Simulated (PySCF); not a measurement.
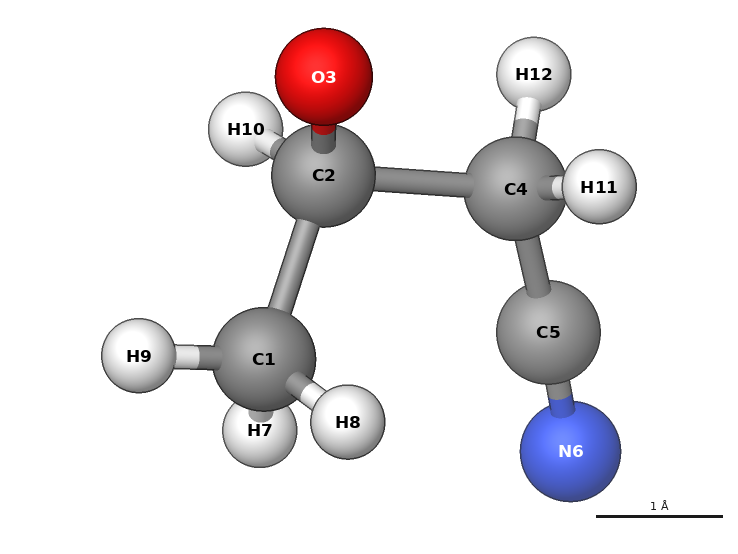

The view is orthographic, and the bar gives the scale. The species has charge −1 and is a spin singlet. Geometry: a distorted geometry made from a computed GFN2-xTB structure, not a minimum.

Give an XYZ file in the frame of the picture: x to the right, y up, z towards the viewer, origin at the mean of the atomic positions.

```xyz
12
C4H6NO
C   -1.00  -0.75   0.57
C   -0.52   0.72   0.33
O   -0.52   1.50   1.34
C    1.01   0.61  -0.34
C    1.27  -0.54  -1.12
N    1.44  -1.48  -1.76
H   -1.03  -1.32  -0.36
H   -0.33  -1.25   1.27
H   -2.00  -0.72   1.01
H   -1.14   1.08  -0.56
H    1.67   0.63   0.52
H    1.15   1.52  -0.92
```

The PBE0/pcSseg-1 NMR shielding run behind this (12 atoms in its input) took 9.7 s of wall time on one thread of Arm Neoverse V1, with a peak memory of 0.6 GiB. The host was shared, so the time is rough.
